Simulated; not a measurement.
## Single-point calculation, with input and output: LaAs

System: LaAs (Fm-3m, 2 atoms in the cell).
Method: DFT PBE, scalar-relativistic, plane waves, PAW, no spin polarisation.

The structure was built on a prototype by a generator; it need not be a known phase. Figures and captions count atoms from 1; the log counts them from 0 in places.

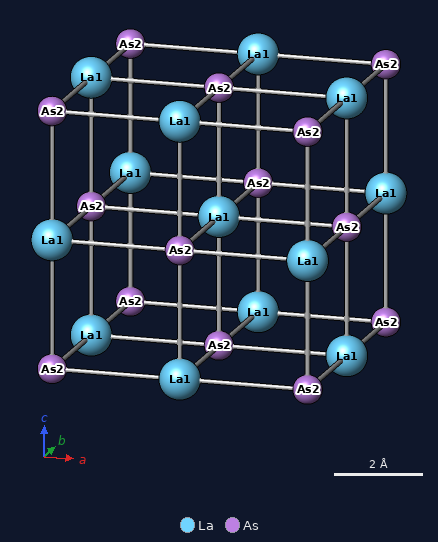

*The structure as given in the input (ball-and-stick view of the cell 4 times as large as that of the calculation, set on its symmetry axes, seen slightly off an axis; atoms are numbered from 1 in the order of the input).*

Near neighbours in the crystal (not all of them lie inside the picture): La has 6 As at 3.06 Å; As has 6 La at 3.06 Å.

The input
```yaml
crystal:
  lattice:
    - [0.0, 3.0624999861, 3.0624999861]
    - [3.0624999861, 0.0, 3.0624999861]
    - [3.0624999861, 3.0624999861, 0.0]
  atoms:
    - { symbol: La, position: [0.5, 0.5, 0.5] }
    - { symbol: As, position: [0.0, 0.0, 0.0] }
basis:
  ecutwfc: 420
kpoints:
  mp_grid: { grid: [6, 6, 6] }
hamiltonian:
  xc: pbe
scf:
  occupations: { method: gaussian, width: 0.1 }
output:
  forces: true
  stress: true
  eigenvalues: true
```

Hardware: 2 threads of Arm Neoverse V1, 24 GiB of memory available, shared host.

Launched with:
```bash
dft run input.yaml --threads 2 --pin off --max-ram 5632MiB --backend cpu --events-out ev --progress --plain --runs-dir out
```

Output
```
Engine: dft, aarch64-unknown-linux-gnu
Pseudopotentials: kind: paw
Pseudopotential: La, paw, valence charge 11, recommended cutoff 420 eV (normal), La.paw
Pseudopotential: As, paw, valence charge 15, recommended cutoff 420 eV (normal), As.paw
Functional definition: PBE
  parameter kappa = 0.804
  parameter beta = 0.06672455060314922
  exchange = pbe_x(kappa = kappa, mu = beta*pi^2/3)
  correlation = pbe_c(beta = beta)
Crystal: 2 atoms, lattice volume = 57.446 Å³
Basis set: ecut = 420 eV, 1139 PW (Γ), exchange–correlation on 60×60×60 points (8 copies of the dense FFT grid, shifted against one another)
Bands: 17, of which v1, the nominal top of the filled ones, is band 13 counted from 1 (12 counted from 0)
Symmetry: 48 space group operations
Space group: Fm-3m (ITA 225), of the structure as read, at distance tolerance 3.9e-5 Å
k-points: 16 of 216
Non-local potential: La, projectors of the file, l = 0: 3, l = 1: 2, l = 2: 2, l = 3: 3
Non-local potential: As, projectors of the file, l = 0: 2, l = 1: 2, l = 2: 3, l = 3: 1
PAW form: soft (Blöchl's): semilocal exchange-correlation on the pseudo side does not see the compensation charge
PAW one-centre angular grid: La, 590 points (default); XC on 64 Gauss nodes
PAW one-centre angular grid: As, 590 points (default); XC on 64 Gauss nodes
Initial density: superposition of atomic densities (neutral atoms: chi_scale 0, normalization atom), corrected by the library's trained network
Initial wavefunctions: pseudopotential atomic-orbital guess
Functional: x = pbe(κ = 0.804, μ = 0.2195149727645171), c = pbe(β = 0.06672455060314922)
SCF iter   1: F=—  HF=-11109.342767 eV  |F-HF|=—  |Δ(HF+E_count)|=         —  Δρ=1.09e-3  dr2=1.23e-3  ethr=1.77e-3  ⟨swp⟩=4.0  Hψ=1097  notcnv=0
preconditioner: auto → none  [insulator: Δε(μ)=0.254 eV  Ē_g=11.012 eV  σ=0.100 eV  W_gap=0.93  n_scr=14 (ndim 8)  ℏωp=18.3 eV  f_vac=0.000  D(μ)=0.12/eV (n_scr^D=0)  ε∞_Penn≈3.8]
SCF iter   2: F=—  HF=-11109.342036 eV  |F-HF|=—  |Δ(HF+E_count)|=   7.31e-4  Δρ=5.92e-4  dr2=3.67e-4  ethr=4.73e-6  ⟨swp⟩=2.0  Hψ=587  notcnv=0
SCF iter   3: F=—  HF=-11109.341941 eV  |F-HF|=—  |Δ(HF+E_count)|=   9.48e-5  Δρ=2.39e-4  dr2=9.32e-6  ethr=1.41e-6  ⟨swp⟩=2.8  Hψ=438  notcnv=0
SCF iter   4: F=—  HF=-11109.341969 eV  |F-HF|=—  |Δ(HF+E_count)|=   2.77e-5  Δρ=6.14e-5  dr2=6.44e-7  ethr=3.58e-8  ⟨swp⟩=2.0  Hψ=387  notcnv=0
iter 5 did not close the SCF: its close was put off for the readings that it lacked (scf_convergence_deferred on its scf_iter line)
SCF iter   5: F=-11109.341971 eV  HF=-11109.341971 eV  |F-HF|=2.06e-8  |Δ(HF+E_count)|=   2.34e-6  Δρ=6.71e-6  dr2=9.83e-9  ethr=2.48e-9  ⟨swp⟩=2.0  Hψ=415  notcnv=0
SCF iter   6: F=-11109.341971 eV  HF=-11109.341971 eV  |F-HF|=6.77e-10  |Δ(HF+E_count)|=   2.24e-8  Δρ=6.90e-7  dr2=2.48e-10  ethr=3.78e-11  ⟨swp⟩=2.4  Hψ=993  notcnv=0
SCF 1 converged in 6 iterations: F = -11109.341971 eV  dr2 = 2.48e-10
  greatest PAW one-centre occupation: 0.999 electrons in one spin orbital (limit 2), on the As atom at site 1 (counted from 0), in its partial waves of l = 2
SCF converged after 6 iterations
Free energy (F): -11109.341971 eV
Harris-Foulkes:  -11109.341971 eV  (|F-HF|=6.77e-10)
Internal energy: -11109.341373 eV  (E = F + TS)
E sigma→0 (E₀):  -11109.341672 eV
Entropy (-TS):   -0.000599 eV (-0.299 meV/atom)
Fermi energy:    10.117680 eV
--- Per-component energies (eV) ---
  E_band       = -261.533412
  E_kinetic    = 296.109512
  E_local      = -2220.577553  (includes V_loc(G=0)·N_el)
  E_nonlocal   = -575.019627
  E_hartree    = 1148.906116
  E_xc         = -219.447461
  E_vxc        = -227.983348  (∫ρ·V_xc dr)
  E_paw        = -7251.856230  (= ΣΔE_a)
  E_vpaw       = 168.125119  (= ΣTr[D̂ρ^β])
  E_aug_tail   = 0.000010  (compensation charges beyond the density's cutoff)
  E_ewald      = -2287.456139
  E_smearing   = -0.000599  (= −TS)
  E_closure    = 0.000000  (closes the sum)
  Σ components = -11109.341971   (vs F -11109.341971, Δ=0.00e0)
--- Forces (eV/Å), atoms counted from 1 ---
  atom   1  La     0.00000000    -0.00000000     0.00000000
  atom   2  As    -0.00000000     0.00000000    -0.00000000
  max |Σ_I F_I| component: 1.10e-29 eV/Å
--- Stress (GPa, compression-positive) ---
        2.439456      -0.000000       0.000000
        0.000000       2.439456      -0.000000
        0.000000       0.000000       2.439456
  P = ⅓ Tr σ = 2.4395 GPa (24.395 kbar)
--- Band table (eV; the first three rows and the last of 16) ---
  k-point 0: bands = ["-23.8338", "-23.8338", "-23.8222", "-23.8222", "-23.8222", "-21.8656", "-5.4247", "-5.4247", "-5.4247", "0.2333", "10.2372", "10.2372", "10.2372", "11.7938", "11.7938", "11.7938", "12.5201"]
  k-point 1: bands = ["-23.8339", "-23.8339", "-23.8222", "-23.8221", "-23.8221", "-21.8555", "-5.6003", "-5.4332", "-5.4332", "0.5636", "9.0696", "9.5456", "9.5456", "11.7937", "12.1115", "12.1115", "12.7913"]
  k-point 2: bands = ["-23.8341", "-23.8341", "-23.8221", "-23.8219", "-23.8219", "-21.8352", "-5.9144", "-5.4499", "-5.4499", "1.2378", "7.5684", "8.7113", "8.7113", "12.0897", "12.5591", "12.5591", "12.9076"]
  k-point 15: bands = ["-23.8384", "-23.8338", "-23.8222", "-23.8217", "-23.8215", "-21.8064", "-5.7946", "-5.6636", "-5.6379", "0.8662", "8.7120", "8.9811", "9.1365", "11.4851", "12.5968", "12.8110", "12.8527"]
```

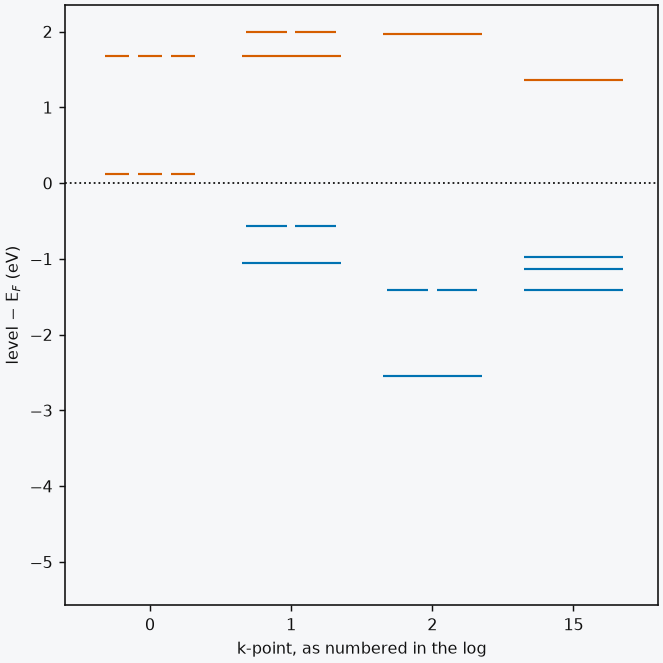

*Kohn–Sham levels near the Fermi level (dotted) at the few k-points that the log prints; levels within 0.02 eV of each other stand side by side.*

The system is metallic on the full mesh.

Summary

```csv
quantity,value
outcome,converged
space group (tolerance 0.01 Å),Fm-3m (225)
electrons treated,26
free energy,−11109.3420 eV
Fermi energy,10.118 eV
gap on the k-point mesh,none (metallic)
pressure,2.44 GPa
largest force (length of the vector),under 0.001 eV/Å
wall time,0.67 s (CPU time 1.2 s)
peak memory,0.32 GiB
```
